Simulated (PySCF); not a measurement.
**Run report: C3H9AsSi, geometry relaxation**

System: C3H9AsSi, SMILES C=CC[SiH2][AsH2].
Method: PBE0-D3(BJ)/def2-SVP geometry optimisation, gas phase (PySCF 2.14.0).

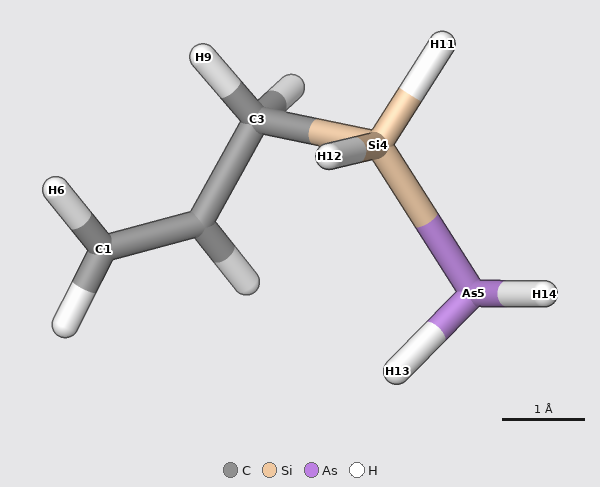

The input geometry (stick view, seen at a tilt; atoms are numbered from 1 in the order of the input). Bond lengths as drawn: As–H 1.49 Å, As–Si 2.32 Å, C–C 1.32 to 1.48 Å, C–H 1.07 to 1.10 Å, C–Si 1.97 Å and H–Si 1.46 to 1.49 Å.

Results in brief:

| quantity | value |
| --- | --- |
| outcome | converged |
| total energy | −2644.100217 hartree |
| dipole moment | 0.63 D |
| point group | C1 |
| hardware | 1 CPU thread, shared host |
| wall time | 88 s |
| peak memory | 0.59 GiB |

The input:
```
{"job": {"xc": "PBE0", "basis": "def2-SVP", "d3": "d3bj", "grid": 1, "shake": 0.01, "kind": "geom"}, "charge": 0, "multiplicity": 1}
C     -2.105170    -0.472910    -0.600960
C     -1.112540     0.377900    -0.744560
C     -0.624480     1.297530     0.300820
Si     1.107980     0.659810     0.976980
As     2.425340     0.201660    -0.870800
H     -2.704820    -0.478720     0.303560
H     -2.425160    -1.115050    -1.392540
H     -0.529300     0.406430    -1.679770
H     -1.329540     1.392320     1.137450
H     -0.454530     2.291990    -0.104270
H      1.639990     1.715070     1.838170
H      0.795100    -0.488730     1.865070
H      1.815980    -1.151580    -1.040620
H      3.494000    -0.370780     0.003720
```

The first line tells a small driver script what to run in PySCF; the rest is the geometry in Å.

Launched with:
```bash
OMP_NUM_THREADS=1 python <driver script> task.json out
```

Output:
```
step   0  E = -2644.09374515  max force = 0.036886
step   1  E = -2644.09985210  max force = 0.005682
step   2  E = -2644.10016452  max force = 0.001895
step   3  E = -2644.10019742  max force = 0.001236
step   4  E = -2644.10021541  max force = 0.000663
step   5  E = -2644.10021656  max force = 0.000388
optimisation converged
```

Trajectory as extended XYZ (Å, eV, eV/Å), 6 frames, from step=0 to step=5:
```
14
Properties=species:S:1:pos:R:3:forces:R:3 step=0 energy=-71949.45557
C    -2.1052   -0.4729   -0.6010   -0.7765  -0.1413   0.2773
C    -1.1125    0.3779   -0.7446    0.9586   0.6008  -0.3177
C    -0.6245    1.2975    0.3008    0.9761  -0.4072   0.5362
Si    1.1080    0.6598    0.9770   -1.8968   0.2496   0.0136
As    2.4253    0.2017   -0.8708    0.3183   0.5260  -0.5334
H    -2.7048   -0.4787    0.3036   -0.1251  -0.0934   0.3469
H    -2.4252   -1.1151   -1.3925   -0.1789  -0.6394  -0.6770
H    -0.5293    0.4064   -1.6798   -0.2173  -0.1101  -0.0092
H    -1.3295    1.3923    1.1375   -0.0181  -0.0509   0.1366
H    -0.4545    2.2920   -0.1043    0.1160   0.5357  -0.1992
H     1.6400    1.7151    1.8382    0.5026   0.4773   0.2434
H     0.7951   -0.4887    1.8651    0.1271  -0.2964   0.0162
H     1.8160   -1.1516   -1.0406   -0.3315  -0.4922  -0.1107
H     3.4940   -0.3708    0.0037    0.5454  -0.1585   0.2772
14
Properties=species:S:1:pos:R:3:forces:R:3 step=1 energy=-71949.62175
C    -2.1423   -0.3989   -0.6689    0.0448   0.0399  -0.1364
C    -1.1424    0.4739   -0.8229   -0.1099  -0.0451   0.0643
C    -0.6296    1.4053    0.2248    0.1334  -0.0026   0.0889
Si    1.0070    0.7794    0.9849    0.0681   0.1213  -0.1904
As    2.5056    0.3191   -0.8071    0.0078  -0.2922   0.0988
H    -2.7001   -0.4647    0.2676   -0.0469  -0.0395   0.0917
H    -2.4473   -1.0636   -1.4834    0.0259   0.0324   0.0618
H    -0.6279    0.5071   -1.7891    0.0754  -0.0017  -0.0732
H    -1.3594    1.5281    1.0426    0.0051   0.0060  -0.0029
H    -0.4340    2.4070   -0.2013    0.0098  -0.0774   0.0578
H     1.6426    1.8479    1.8257   -0.0863  -0.0522   0.0038
H     0.7790   -0.4426    1.8124   -0.0698   0.0268   0.0456
H     1.8574   -1.0584   -1.0259    0.1141   0.1923  -0.0081
H     3.5749   -0.2673    0.1290   -0.1714   0.0920  -0.1018
14
Properties=species:S:1:pos:R:3:forces:R:3 step=2 energy=-71949.63025
C    -2.1380   -0.3971   -0.6603    0.0123  -0.0199  -0.0313
C    -1.1394    0.4755   -0.8185   -0.0328   0.0080   0.0230
C    -0.6213    1.4066    0.2271   -0.0143   0.0032   0.0263
Si    1.0061    0.7809    0.9747    0.0713  -0.0158  -0.0974
As    2.5020    0.3142   -0.8156   -0.0155   0.0018   0.0307
H    -2.6929   -0.4773    0.2804    0.0121   0.0216   0.0023
H    -2.4368   -1.0650   -1.4717   -0.0064  -0.0077   0.0024
H    -0.6205    0.5045   -1.7860   -0.0045   0.0003   0.0065
H    -1.3476    1.5323    1.0475    0.0013   0.0042  -0.0017
H    -0.4204    2.4059   -0.1954   -0.0103   0.0028  -0.0032
H     1.6292    1.8458    1.8224   -0.0104  -0.0092   0.0195
H     0.7527   -0.4329    1.8083   -0.0140   0.0094   0.0295
H     1.8646   -1.0504   -1.0539   -0.0015  -0.0012  -0.0141
H     3.5457   -0.2708    0.1291    0.0127   0.0025   0.0074
14
Properties=species:S:1:pos:R:3:forces:R:3 step=3 energy=-71949.63115
C    -2.1429   -0.3981   -0.6587    0.0048   0.0245   0.0635
C    -1.1464    0.4766   -0.8164    0.0224   0.0014  -0.0540
C    -0.6217    1.4061    0.2276   -0.0267  -0.0103   0.0090
Si    1.0098    0.7788    0.9670    0.0164  -0.0267  -0.0463
As    2.5105    0.3135   -0.8169   -0.0059   0.0284   0.0091
H    -2.6890   -0.4701    0.2878   -0.0167  -0.0216  -0.0127
H    -2.4468   -1.0687   -1.4660    0.0004   0.0065   0.0010
H    -0.6303    0.5073   -1.7855    0.0025   0.0028   0.0028
H    -1.3438    1.5314    1.0515    0.0061   0.0011   0.0095
H    -0.4238    2.4058   -0.1948   -0.0086   0.0071  -0.0091
H     1.6292    1.8413    1.8198    0.0027   0.0018   0.0118
H     0.7506   -0.4315    1.8053   -0.0017   0.0066   0.0121
H     1.8777   -1.0504   -1.0649   -0.0102  -0.0168  -0.0071
H     3.5501   -0.2699    0.1326    0.0146  -0.0048   0.0105
14
Properties=species:S:1:pos:R:3:forces:R:3 step=4 energy=-71949.63164
C    -2.1480   -0.3942   -0.6475   -0.0122  -0.0125  -0.0125
C    -1.1521    0.4784   -0.8191   -0.0011  -0.0038   0.0309
C    -0.6221    1.4047    0.2249    0.0267   0.0188  -0.0211
Si    1.0131    0.7745    0.9572   -0.0341  -0.0107   0.0086
As    2.5224    0.3155   -0.8179    0.0082   0.0187  -0.0072
H    -2.6891   -0.4659    0.3019    0.0058  -0.0025  -0.0041
H    -2.4597   -1.0656   -1.4510   -0.0064  -0.0028  -0.0057
H    -0.6427    0.5085   -1.7918   -0.0063  -0.0027   0.0086
H    -1.3398    1.5276    1.0531    0.0091  -0.0052   0.0068
H    -0.4284    2.4058   -0.1963    0.0011   0.0079  -0.0005
H     1.6285    1.8335    1.8176    0.0101   0.0059   0.0007
H     0.7491   -0.4339    1.7980    0.0058   0.0018  -0.0058
H     1.8942   -1.0488   -1.0782   -0.0050  -0.0092   0.0018
H     3.5580   -0.2678    0.1375   -0.0016  -0.0036  -0.0005
14
Properties=species:S:1:pos:R:3:forces:R:3 step=5 energy=-71949.63167
C    -2.1512   -0.3962   -0.6460   -0.0049  -0.0012  -0.0016
C    -1.1560    0.4784   -0.8125    0.0091   0.0025  -0.0005
C    -0.6205    1.4066    0.2271   -0.0045  -0.0039  -0.0025
Si    1.0161    0.7756    0.9549   -0.0200  -0.0011   0.0179
As    2.5219    0.3144   -0.8222    0.0062  -0.0001  -0.0073
H    -2.6955   -0.4772    0.3007    0.0102   0.0120   0.0081
H    -2.4607   -1.0622   -1.4550    0.0003  -0.0030  -0.0027
H    -0.6485    0.5098   -1.7859   -0.0021  -0.0016  -0.0046
H    -1.3334    1.5310    1.0592    0.0047  -0.0014   0.0078
H    -0.4282    2.4072   -0.1966   -0.0019  -0.0052  -0.0009
H     1.6357    1.8350    1.8127    0.0037   0.0017  -0.0042
H     0.7537   -0.4308    1.7985    0.0040  -0.0012  -0.0065
H     1.8916   -1.0504   -1.0795    0.0016   0.0029   0.0020
H     3.5584   -0.2690    0.1328   -0.0063  -0.0004  -0.0050
```

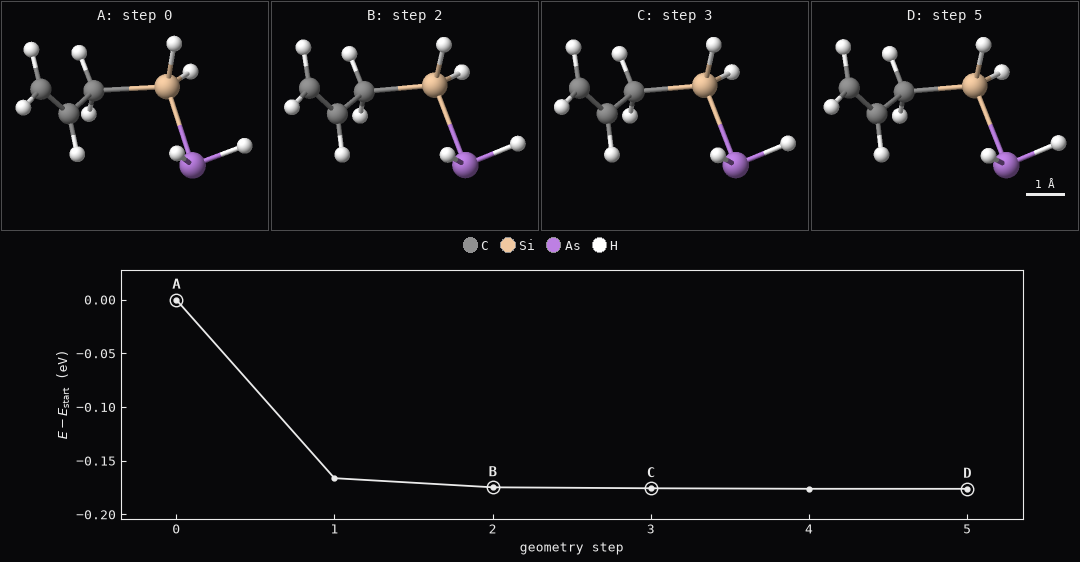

Frames of the relaxation (ball-and-stick view, seen at a tilt) above the curves, on which the letters mark them (steps are counted from 0).

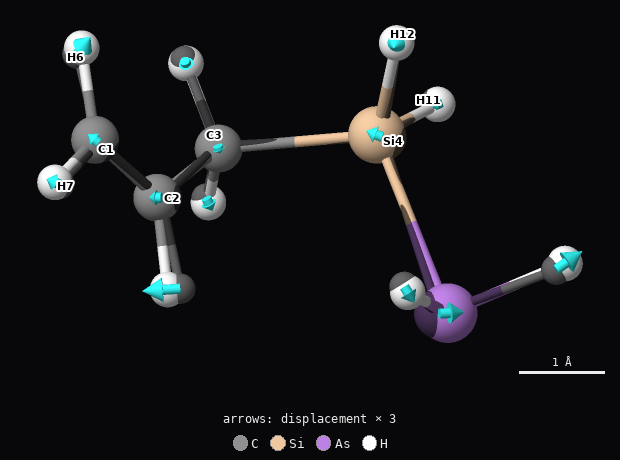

Start (faint) and end (solid) with the displacements as teal arrows, magnified 3 times (ball-and-stick view, seen at a tilt). The two geometries are laid on each other by the best rigid fit. The atom that moves furthest after the best rigid fit is H8 (0.15 Å). Largest moves by element: H 0.15 Å, As 0.10 Å, Si 0.07 Å, C 0.05 Å. Among the contacts that change: C3–Si4 1.966 → 1.899 Å, Si4–As5 2.315 → 2.374 Å, Si4–H11 1.462 → 1.497 Å, As5–H13 1.494 → 1.525 Å. Among the angles that change: As5–Si4–H11 113.9° → 107.7°, As5–Si4–H12 116.4° → 112.1°, C3–Si4–H12 105.7° → 109.5°. Over 5 geometry steps the energy falls by 0.176 eV. Largest force component: 1.9 eV/Å at the start, 0.02 eV/Å at the end. (Atoms are counted from 1 in the order of the input.)

Hardware used: one thread of Arm Neoverse N1. The machine was shared with other jobs.
